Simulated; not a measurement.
# Sc: crystal structure

Sc (space group P6₃/mmc, No. 194), with a = 3.278 Å and c = 5.080 Å. This is the relaxed structure, by PBEsol.

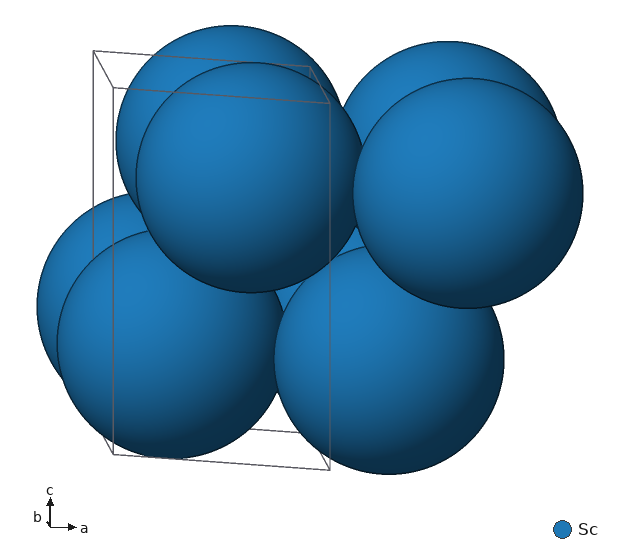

Balls are drawn so that nearest neighbours touch.

Around each Sc lie twelve Sc, at the corners of an anticuboctahedron, 3.17–3.28 Å away.

The conventional cell holds 2 formula units in 47.3 Å³, which makes a density of 3.16 g/cm³.

The run (cell relaxation, PBEsol, Sc, 2 atoms, k-mesh 14×14×8, cutoff 420 eV) took 9.6 s on 8 threads of Arm Neoverse V2, shared host.
